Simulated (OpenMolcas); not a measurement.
**One shape, several levels: singlet B2H2Cl2**

We compute a comparison of 6 runs (B3LYP/6-31G*, B2PLYP/aug-cc-pVDZ, M06-2X/aug-cc-pVDZ, r2SCAN/aug-cc-pVDZ, MP2/aug-cc-pVDZ, CCSD(T)/aug-cc-pVDZ) of singlet B2H2Cl2. 

The results are computed with OpenMolcas 26.06.

1 further run of the same task is left out (set aside as unsound or not needed).

## 1. The structure to begin with

B2H2Cl2: 6 atoms, total charge 0, spin state singlet. As SMILES of the parent species, `[BH2-]B(Cl)Cl`. The shape is that of a GFN2-xTB optimisation. That shape belongs to the parent species and isn't relaxed for this state.

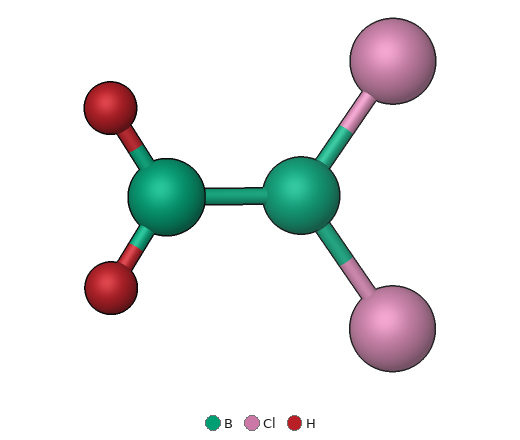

The structure, seen from a chosen angle (boron teal, chlorine pink, hydrogen red).

## 2. The energy at B3LYP/6-31G(d) (spherical functions) (run 1)

The input, mol.input:

```
>>> EXPORT MOLCAS_PRINT=2

&gateway
 baslib
 $CurrDir
 coord
 6
 angstrom
 B       -0.760010       0.487400       0.201300
 B        0.534770      -0.338020      -0.137360
 Cl       1.977310      -0.573740       0.964820
 Cl       0.846670      -1.234480      -1.708930
 H       -0.923510       1.055100       1.240770
 H       -1.675230       0.603740      -0.560600
 basis
 6-31Gs
 group
 NoSym

&seward
 gridinput
 Grid=UltraFine
 End of Grid

&scf
 ksdft
 B3LYP
 thresholds
 1e-10 1e-07 1e-07 1e-05
 prorbitals
 1 2
```

The basis set 6-31G* is read from a file made from the Basis Set Exchange's data (not shown).

On the command line:

```console
export MOLCAS_MEM=1860
pymolcas mol.input > mol.log
```

The program printed:

```text
--- Start Module: gateway ---
[...]
--- Stop Module: gateway /rc=_RC_ALL_IS_WELL_ ---
--- Start Module: seward ---
[...]
      Basis functions           68
--- Stop Module: seward /rc=_RC_ALL_IS_WELL_ ---
--- Start Module: scf ---
[...]
       Convergence after  14 Iterations
[...]
::    Total KS-DFT energy                            -971.3133523815
[...]
      Total spin, S                                     0.0000000000
[...]
      Total electronic charge=   46.000000
      Total            charge=   -0.000000
[...]
      Dipole Moment (debye):
      Origin of the operator (angstrom)=    0.9966   -0.6376   -0.2621
                   X= -9.9427E-01               Y=  6.5501E-01               Z=  2.8993E-01           Total=  1.2254E+00
      Quadrupole Moment (debye*angstrom):
[...]
--- Stop Module: scf /rc=_RC_ALL_IS_WELL_ ---
[...]
```

Wall time 9 s (1 thread of Intel Xeon 6975P-C (Granite Rapids), shared host); peak memory 0.41 GiB.

## 3. A single-point energy at B2PLYP/aug-cc-pVDZ (run 2)

The input, mol.input:

```
&GATEWAY
BasLib=$CurrDir
BasisSet
B.aug-cc-pVDZ....
B1 -0.760010 0.487400 0.201300 angstrom
B2 0.534770 -0.338020 -0.137360 angstrom
End of Basis
BasisSet
Cl.aug-cc-pVDZ....
Cl3 1.977310 -0.573740 0.964820 angstrom
Cl4 0.846670 -1.234480 -1.708930 angstrom
End of Basis
BasisSet
H.aug-cc-pVDZ....
H5 -0.923510 1.055100 1.240770 angstrom
H6 -1.675230 0.603740 -0.560600 angstrom
End of Basis
&SEWARD
GridInput
Grid=UltraFine
End of Grid
&SCF
KSDFT=B2PLYP_SCF
Thresholds=1e-10 1e-07 1e-07 1e-05
PrOrbitals=1 2
&MBPT2
Frozen=12
```

The basis set aug-cc-pVDZ is read from a file made from the Basis Set Exchange's data (not shown).

On the command line:

```console
export MOLCAS_MEM=1860
pymolcas mol.input > mol.log
```

The program printed:

```text
--- Start Module: gateway ---
[...]
--- Stop Module: gateway /rc=_RC_ALL_IS_WELL_ ---
[...]
      Basis functions          118
[...]
--- Start Module: scf ---
[...]
       Convergence after  13 Iterations
[...]
::    Total KS-DFT energy                            -970.8367008820
[...]
      Total spin, S                                     0.0000000000
[...]
      Total electronic charge=   46.000000
      Total            charge=   -0.000000
[...]
      Dipole Moment (debye):
      Origin of the operator (angstrom)=    0.9966   -0.6376   -0.2621
                   X= -1.1232E+00               Y=  7.3871E-01               Z=  3.2528E-01           Total=  1.3832E+00
      Quadrupole Moment (debye*angstrom):
[...]
--- Stop Module: scf /rc=_RC_ALL_IS_WELL_ ---
[...]
--- Start Module: mbpt2 ---
[...]
 ###    WARNING: MP2 implementation intended for RHF references only         ###
 ###############################################################################
MBPT2 WARNING: Reference function according to RunFile:KS-DFT
I'll assume you know what you're doing and continue
WARNING!
Default frozen orbitals as non valence orbitals is overwritten by user input.
Default values:  12
[...]
       Reference weight ( Cref**2 )         =        0.77123
::    Total MBPT2 energy                             -971.3989918068
[...]
      Total MBPT2 calculations                           0.55      0.67
--- Stop Module: mbpt2 /rc=_RC_ALL_IS_WELL_ ---
[...]
```

Wall time 34 s (1 thread of Intel Xeon 6975P-C (Granite Rapids), shared host); peak memory 0.74 GiB.

Run 3 isn't shown in full; the table further down has it.

## 4. A single-point energy at r2SCAN/aug-cc-pVDZ (run 4)

The input, job.inp:

```
* B2Cl2H2 Kohn-Sham DFT
&GATEWAY
BasLib
$CurrDir
Coord
6
angstrom
B       -0.760010       0.487400       0.201300
B        0.534770      -0.338020      -0.137360
Cl       1.977310      -0.573740       0.964820
Cl       0.846670      -1.234480      -1.708930
H       -0.923510       1.055100       1.240770
H       -1.675230       0.603740      -0.560600
Basis
aug-cc-pVDZ
Group
NoSym
&SEWARD
GridInput
Grid=UltraFine
End of Grid
&SCF
KSDFT
2
1.0 MGGA_X_R2SCAN
1.0 MGGA_C_R2SCAN
Thresholds
1e-10 1e-07 1e-07 1e-05
PrOrbitals
0
```

The basis set aug-cc-pVDZ is read from a file made from the Basis Set Exchange's data (not shown).

On the command line:

```console
export MOLCAS_MEM=1860
pymolcas job.inp > job.log
```

The program printed:

```text
--- Start Module: gateway ---
[...]
--- Stop Module: gateway /rc=_RC_ALL_IS_WELL_ ---
--- Start Module: seward ---
[...]
      Basis functions          118
--- Stop Module: seward /rc=_RC_ALL_IS_WELL_ ---
[...]
--- Start Module: scf ---
[...]
       Convergence after  15 Iterations
[...]
::    Total KS-DFT energy                            -971.2375242907
[...]
      Total spin, S                                     0.0000000000
[...]
      Total electronic charge=   46.000000
      Total            charge=   -0.000000
[...]
      Dipole Moment (debye):
      Origin of the operator (angstrom)=    0.9966   -0.6376   -0.2621
                   X= -8.5354E-01               Y=  5.6380E-01               Z=  2.5168E-01           Total=  1.0534E+00
      Quadrupole Moment (debye*angstrom):
[...]
--- Stop Module: scf /rc=_RC_ALL_IS_WELL_ ---
[...]
```

Run time: 46 s. Hardware: 1 thread of Intel Xeon 6975P-C (Granite Rapids), shared host; peak memory 0.74 GiB.

Run 5 isn't shown in full; the table further down has it.

## 5. The energy at CCSD(T)/aug-cc-pVDZ (Cholesky decomposition) (run 6)

The input, calc.input:

```
* B2Cl2H2 CCSD(T)
&GATEWAY
BasLib = $CurrDir
Coord
6
angstrom
B       -0.760010       0.487400       0.201300
B        0.534770      -0.338020      -0.137360
Cl       1.977310      -0.573740       0.964820
Cl       0.846670      -1.234480      -1.708930
H       -0.923510       1.055100       1.240770
H       -1.675230       0.603740      -0.560600
Basis = aug-cc-pVDZ
Group = NoSym
&SEWARD
High
&SCF
Thresholds = 1e-10 1e-07 1e-07 1e-05
PrOrbitals = 1 2
&CHCC
Frozen = 12
Threshold = 1e-08
MaxIterations = 80
&CHT3
Frozen = 12
```

The basis set aug-cc-pVDZ is read from a file made from the Basis Set Exchange's data (not shown).

On the command line:

```console
export MOLCAS_MEM=1860
pymolcas calc.input > calc.log
```

The program printed:

```text
--- Start Module: gateway ---
[...]
--- Stop Module: gateway /rc=_RC_ALL_IS_WELL_ ---
[...]
      Basis functions          118
[...]
       Convergence after  15 Iterations
[...]
::    Total SCF energy                               -969.5755314080
[...]
      Total spin, S                                     0.0000000000
[...]
      Total electronic charge=   46.000000
      Total            charge=   -0.000000
[...]
      Dipole Moment (debye):
      Origin of the operator (angstrom)=    0.9966   -0.6376   -0.2621
                   X= -1.3426E+00               Y=  8.8101E-01               Z=  3.8481E-01           Total=  1.6513E+00
      Quadrupole Moment (debye*angstrom):
[...]
--- Start Module: chcc ---
[...]
--- Stop Module: chcc /rc=_RC_ALL_IS_WELL_ ---
[...]
--- Start Module: cht3 ---
[...]
--- Stop Module: cht3 /rc=_RC_ALL_IS_WELL_ ---
[...]
```

Run time: 5.8 min. Hardware: 1 thread of Intel Xeon 6975P-C (Granite Rapids), shared host; peak memory 0.23 GiB.

## 6. Overview of the runs

```csv
run,level,frozen core orbitals,integration grid,energy (Eh),dipole moment (D) of the reference,HOMO energy (eV),LUMO energy (eV),wall time
1,B3LYP/6-31G* (spherical functions),–,UltraFine,-971.313352,1.23,-8.46,-4.13,9 s
2,B2PLYP/aug-cc-pVDZ,12,UltraFine,-970.988519,1.38,-10.04,-2.77,34 s
3,M06-2X/aug-cc-pVDZ,–,UltraFine,-971.277707,1.32,-10.14,-3.18,42 s
4,r2SCAN/aug-cc-pVDZ,–,UltraFine,-971.237524,1.05,-7.81,-4.85,46 s
5,MP2/aug-cc-pVDZ,12,–,-970.028450,1.65,-12.09,-0.58,14 s
6,CCSD(T)/aug-cc-pVDZ (Cholesky decomposition),12,–,-970.090929,1.65,-12.09,-0.58,5.8 min
```

## 7. Summary of results

| quantity | value |
| --- | --- |
| run 6: total energy | -970.09093 Eh |
| run 6: dipole moment (mean-field density) | 1.65 D |
| run 6: HOMO energy (Hartree–Fock orbitals) | -12.09 eV |
| run 6: LUMO energy (Hartree–Fock orbitals) | -0.58 eV |
| run 6: HOMO–LUMO gap (Hartree–Fock orbitals) | 11.51 eV |
| run 6: correlation energy (12 core orbitals frozen) | -515.4 mEh |
| run 6: (T) correction | -16.39 mEh |

In words: Over runs 1, 2, 3, 4 the dipole moment (its size) runs from 1.05 D (r2SCAN/aug-cc-pVDZ) to 1.38 D (B2PLYP/aug-cc-pVDZ). A double hybrid's value is that of its SCF part. Over runs 1, 2, 3, 4 the HOMO–LUMO gap runs from 2.96 eV (r2SCAN/aug-cc-pVDZ) to 7.26 eV (B2PLYP/aug-cc-pVDZ). For B2PLYP the log adds the whole second-order term; the table takes 0.27 of it, as the functional is defined. Totals of different functionals can't be ranked against each other. All runs together took 8.2 min, the longest 5.8 min.
